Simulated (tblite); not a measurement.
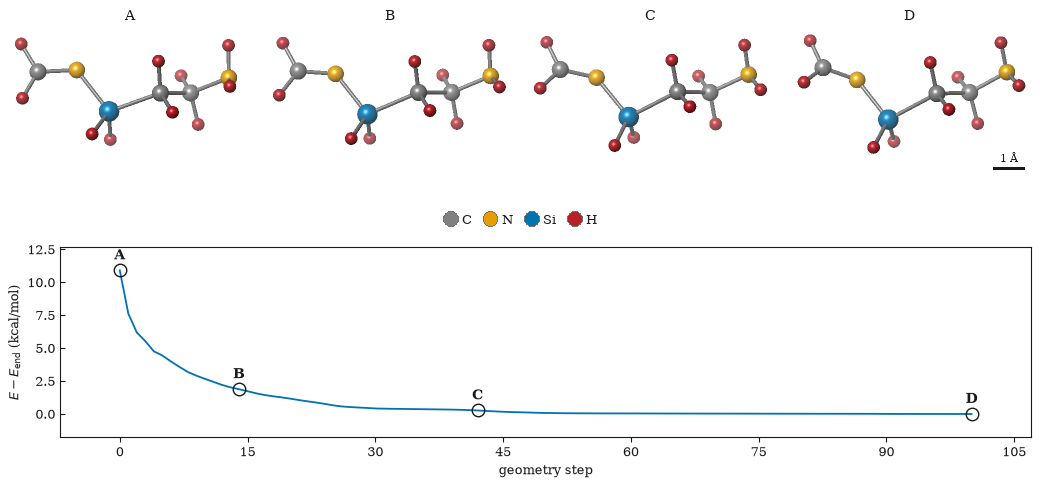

Frames of a relaxation of C₃H₁₀N₂Si, marked on the history of the run. Style: ball-and-stick. Shown face on.

These are results of tblite, GFN2-xTB geometry optimisation, gas phase, not measurements. 

Q: Describe the path.

A: After 100 geometry steps the energy has fallen by 10.9 kcal/mol. The largest move after the best rigid fit is that of an H atom, 0.67 Å. Largest moves by element: H 0.67 Å, N 0.36 Å, Si 0.27 Å, C 0.21 Å. Near-neighbour distances that change, for instance: H–N 1.067 → 1.015 Å, C–N 1.290 → 1.247 Å, N–Si 1.759 → 1.722 Å, C–Si 1.870 → 1.903 Å. Bond angles that change, for instance: C–N–Si 122.6° → 135.0°, N–Si–H 107.9° → 117.7°, C–C–N 105.6° → 114.7°. Among other motions, groups turn about N–Si by about 35°, C–N by about 20°. From step 0 to 14: an H atom moves most (0.36 Å), energy −9.03 kcal/mol. From step 14 to 42: an H atom moves most (0.31 Å), energy −1.61 kcal/mol. From step 42 to 100: an H atom moves most (0.29 Å), energy −0.27 kcal/mol.

| step | E − E(0), kcal/mol |
| --- | --- |
| 0 | 0.00 |
| 1 | -3.29 |
| 2 | -4.72 |
| 3 | -5.38 |
| 4 | -6.15 |
| 5 | -6.47 |
| 6 | -6.92 |
| 7 | -7.33 |
| 8 | -7.72 |
| 9 | -8.00 |
| 10 | -8.24 |
| 15 | -9.18 |
| 19 | -9.65 |
| 24 | -10.14 |
| 29 | -10.45 |
| 34 | -10.53 |
| 38 | -10.57 |
| 43 | -10.68 |
| 48 | -10.80 |
| 53 | -10.86 |
| 57 | -10.87 |
| 62 | -10.87 |
| 67 | -10.88 |
| 72 | -10.88 |
| 76 | -10.89 |
| 81 | -10.89 |
| 86 | -10.89 |
| 91 | -10.91 |
| 95 | -10.91 |
| 100 | -10.91 |

The GFN2-xTB geometry optimisation behind this (16 atoms in its input) took 0.92 s on one thread of Arm Neoverse N1, with a peak memory of 0.18 GiB. The host was shared with other jobs.
